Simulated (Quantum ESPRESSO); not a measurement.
# Band structure of Ti₂CO₂

A single layer of Ti₂CO₂ with a hexagonal cell, 4.4 Å from its lowest to its highest nuclei, with a = 3.029 Å in the plane. The bands below were calculated in Quantum ESPRESSO with the PBE functional (a plane-wave cutoff of 1034 eV). Dots are the computed points. Zero is the top of the valence band.

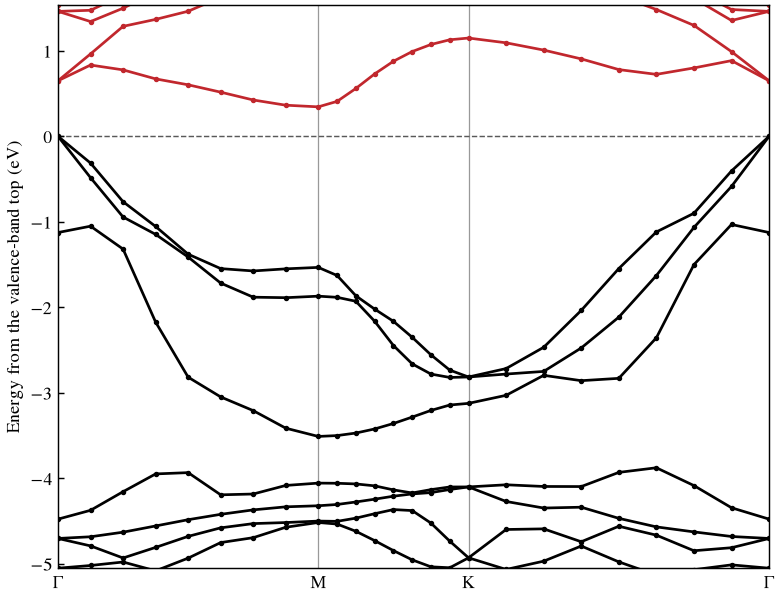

On the lines shown, the highest filled state is at Γ, the lowest empty one at M. That makes an indirect gap of 0.34 eV. Vertical transitions start at 0.65 eV, at Γ. The uppermost set of filled bands, three in number, spans 3.5 eV on these lines. PBE as a rule gives too small a gap, so the measured one is probably larger.

Wall times in the study that this comes from, which may hold more runs than are used here (Quantum ESPRESSO's pw.x, PBE, Ti2CO2, 5 atoms, cutoff 76 Ry), all on 8 MPI ranks of Arm Neoverse V2, shared host:

| run | k-mesh | wall time |
| --- | --- | --- |
| SCF | 12×12×1 | 20 s |
| bands at fixed density | – | 4.5 s |

Each time is that of one step. Some steps read the files of earlier runs, which need not all be listed here.

[This study's Quantum ESPRESSO runs used version 7.5.]
